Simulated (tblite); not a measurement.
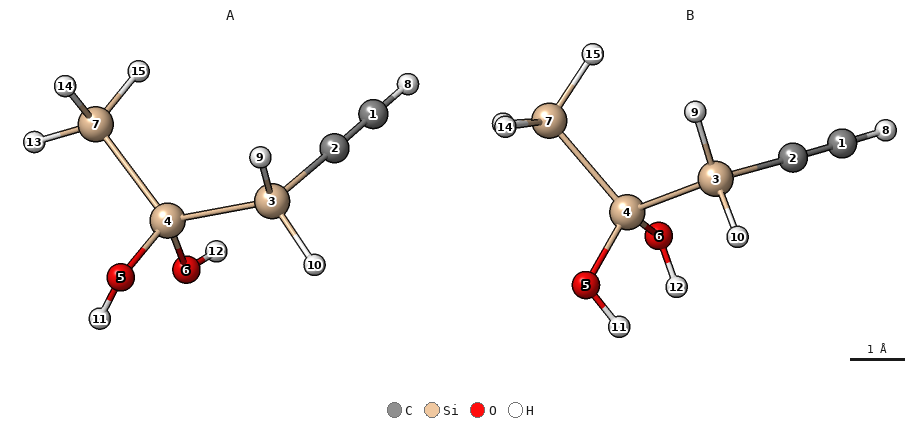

Two geometries of C$_{2}$H$_{8}$O$_{2}$Si$_{3}$, drawn at one scale. One is the start of a relaxation, the other its converged end. A ball-and-stick model, seen face on.

Method: GFN2-xTB geometry optimisation, gas phase in tblite. 

**Which one is relaxed?**

Structure A is the relaxed one. The energy falls by 76.5 kJ/mol in 258 geometry steps. The largest move after the best rigid fit is that of H9, 1.17 Å. By element the largest moves are H 1.17 Å, O 0.81 Å, C 0.58 Å, Si 0.53 Å. Some distances before and after: Si3–Si4 2.227 → 2.321 Å, Si4–O5 1.715 → 1.636 Å, Si4–O6 1.703 → 1.653 Å, O5–H11 0.998 → 0.953 Å. Bond angles that change, for instance: Si3–Si4–Si7 106.5° → 120.4°, Si4–O5–H11 106.2° → 119.5°, Si4–O6–H12 108.3° → 121.1°. Among other motions, groups turn about Si4–O6 by about 140°, Si4–O5 by about 65°, Si3–Si4 by about 40°. Cost: 3.6 s on 1 thread of Arm Neoverse N1, on a shared host.
